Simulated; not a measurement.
A series of calculations on SiH4ClF

### Relaxation

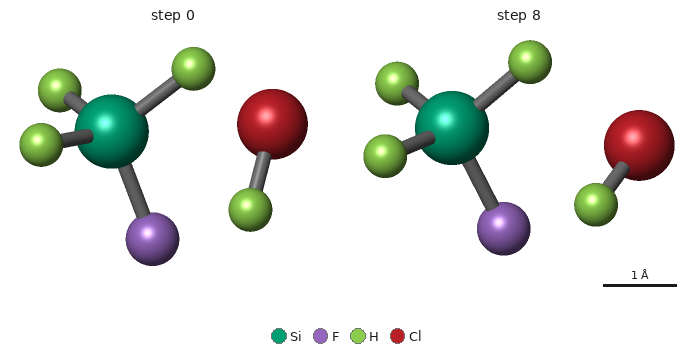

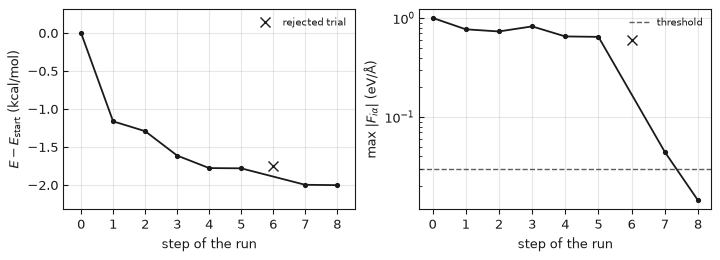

First and last geometry of a relaxation of SiH4ClF, with the history of the run. A ball-and-stick model, seen from a free direction.

The run was meant to prepare an end point of a later path (reaction) calculation, from a guessed geometry; whether the relaxed structure still is that end point isn't judged here.

Level of theory: RKS B3LYP/def2-SVP.

Input file:
```yaml
crystal:
  periodic: [false, false, false]
  atoms:
    - { symbol: Si, position_ang: [0.217403, 0.0, -0.070777] }
    - { symbol: F, position_ang: [0.24476, 0.0, 1.547736] }
    - { symbol: H, position_ang: [1.641539, 0.0, -0.513517] }
    - { symbol: H, position_ang: [-0.447737, 1.233994, -0.557271] }
    - { symbol: H, position_ang: [-0.447737, -1.233994, -0.557271] }
    - { symbol: Cl, position_ang: [-2.863913, 0.0, 1.212053] }
    - { symbol: H, position_ang: [-1.815515, 0.0, 2.035648] }
basis:
  gaussian: { orbitals: def2-SVP }
hamiltonian:
  xc: b3lyp
relax:
  f_tol: 0.03
  max_steps: 50
output:
  orbitals: {}
```

Launched with:
```bash
dft run input.yaml --threads 1 --pin off --max-ram 2048MiB --backend cpu --events-out ev --progress --plain --runs-dir out
```

What do the curves and the structures tell?

Answer. It converged. Over 7 accepted moves (8 points after the start) the energy falls by 2.00 kcal/mol. The largest force component goes from 1 to 0.014 eV/Å. The line search rejected the trial step at point 6 of the run, counted from 0. The atom that moves furthest after the best rigid fit is Cl6 (0.49 Å). Largest moves by element: Cl 0.49 Å, H 0.20 Å, F 0.19 Å, Si 0.12 Å. Near-neighbour distances that change, for instance: Cl6–H7 1.333 → 1.296 Å, Si1–F2 1.619 → 1.646 Å, Si1–H3 1.491 → 1.486 Å. Cost: 20 s on 1 thread of Arm Neoverse V2, on a shared host, peak memory 0.13 GiB.

```csv
step,"E − E(0), kcal/mol","largest force component, eV/Å",note
0,0.00,1.0062,
1,-1.16,0.7713,
2,-1.29,0.7333,
3,-1.61,0.8254,
4,-1.78,0.6533,
5,-1.78,0.6467,
6,-1.75,0.5989,rejected
7,-2.00,0.0445,
8,-2.00,0.0144,
```

### Relaxation

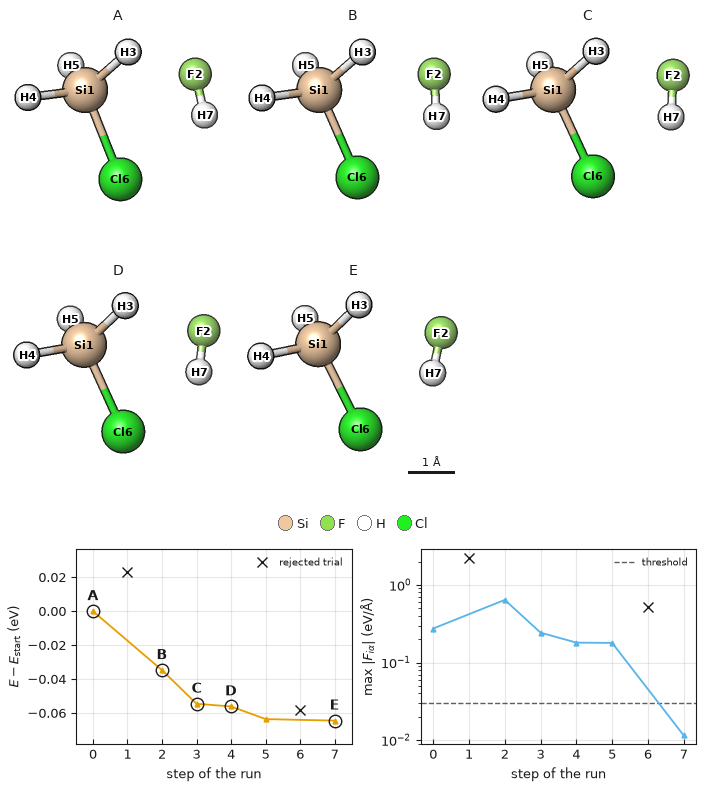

Frames of a relaxation of SiH4ClF, marked on the history of the run. A ball-and-stick model, seen at a tilt.

The run was meant to prepare an end point of a later path (reaction) calculation, from a guessed geometry; whether the relaxed structure still is that end point isn't judged here.

Theory: RKS B3LYP/def2-SVP.

The input:
```yaml
crystal:
  periodic: [false, false, false]
  atoms:
    - { symbol: Si, position_ang: [-0.436657, 0.194661, -0.375676] }
    - { symbol: F, position_ang: [0.095215, -0.776987, 2.194315] }
    - { symbol: H, position_ang: [0.727744, 0.867663, 0.240929] }
    - { symbol: H, position_ang: [-0.679762, 0.765462, -1.729466] }
    - { symbol: H, position_ang: [-0.28693, -1.27456, -0.47816] }
    - { symbol: Cl, position_ang: [-2.190885, 0.650231, 0.727703] }
    - { symbol: H, position_ang: [-0.699927, -0.42647, 2.516954] }
basis:
  gaussian: { orbitals: def2-SVP }
hamiltonian:
  xc: b3lyp
relax:
  f_tol: 0.03
  max_steps: 50
```

Launched with:
```bash
dft run input.yaml --threads 1 --pin off --max-ram 2048MiB --backend cpu --events-out ev --progress --plain --runs-dir out
```

**What happens along the run?**

The largest move after the best rigid fit is that of F2, 0.28 Å. Largest moves by element: F 0.28 Å, H 0.16 Å, Cl 0.16 Å, Si 0.06 Å. Among the contacts that change: Si1–Cl6 2.122 → 2.109 Å, F2–H7 0.927 → 0.933 Å. After 5 accepted moves (7 points after the start) the energy has fallen by 0.064 eV. Largest force component: 0.27 eV/Å at the start, 0.011 eV/Å at the end. The line search rejected the trial steps at points 1, 6 of the run, counted from 0. Cost: 16 s on 1 thread of Arm Neoverse V2, with other jobs on the host, peak memory 0.13 GiB. From step 0 to 2: F2 moves most (0.10 Å), energy −0.035 eV. From step 2 to 3: F2 moves most (0.10 Å), energy −0.020 eV. From step 3 to 4: H7 moves most (0.05 Å), energy −0.002 eV. From step 4 to 7: F and Cl atoms move most (0.07 Å), energy −0.008 eV.

Limits of the set-up: the start holds two separate molecules, 2.6 Å apart at their closest, whose relative position is a soft coordinate and is computed without a dispersion correction.

### Path

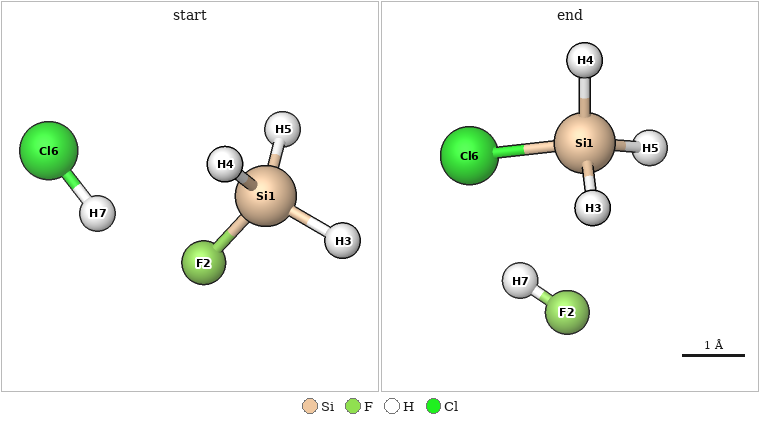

The two relaxed end points of a path for SiH4ClF. The picture is a ball-and-stick view, seen at a tilt.

Method: RKS B3LYP/def2-SVP.

Run with 7 movable images; climbing image; force threshold 0.05 eV/Å; iteration limit 60.

Start:
```xyz
7

Si    0.3153    0.0000   -0.1356
F     0.0371    0.0000    1.4863
H     1.7890    0.0000   -0.3264
H    -0.2919    1.2275   -0.7081
H    -0.2919   -1.2275   -0.7081
Cl   -3.1352    0.0000    1.5581
H    -1.8936    0.0000    1.9304
```

End:
```xyz
7

Si   -0.2950    0.2636   -0.3949
F    -0.3006   -1.0405    2.4313
H     0.9058    0.7327    0.3345
H    -0.4126    0.9560   -1.7041
H    -0.3064   -1.2058   -0.5820
Cl   -2.0046    0.8069    0.7146
H    -1.0580   -0.5129    2.2971
```

Question: Predict the minimum-energy path and its barrier.

Answer: The highest point, image 4, lies 34.8 kcal/mol above the start and 25.8 kcal/mol above the end; the end is at +8.9 kcal/mol relative to the start. Breaking: Cl6–H7 (1.30 → 1.65 at the top → 2.27 Å), Si1–F2 (1.65 → 1.95 at the top → 3.11 Å). Forming: F2–H7 (1.98 → 1.07 at the top → 0.93 Å), Si1–Cl6 (3.84 → 2.48 at the top → 2.11 Å). The band is converged.

Energies of the converged images:

```csv
image,path (Å),E (kcal/mol)
0,0.00,0.0
1,0.48,0.4
2,0.96,5.6
3,1.44,20.9
4,1.93,34.8
5,2.39,27.2
6,2.85,15.9
7,3.30,9.8
8,3.76,8.9
```

The geometry at the top of the path:

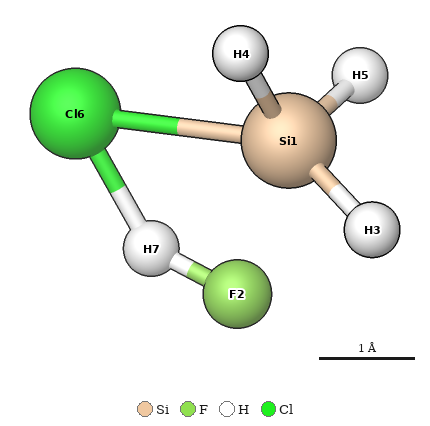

The run took 2.3 min on 1 thread of Arm Neoverse V2, on a shared host, peak memory 0.13 GiB.
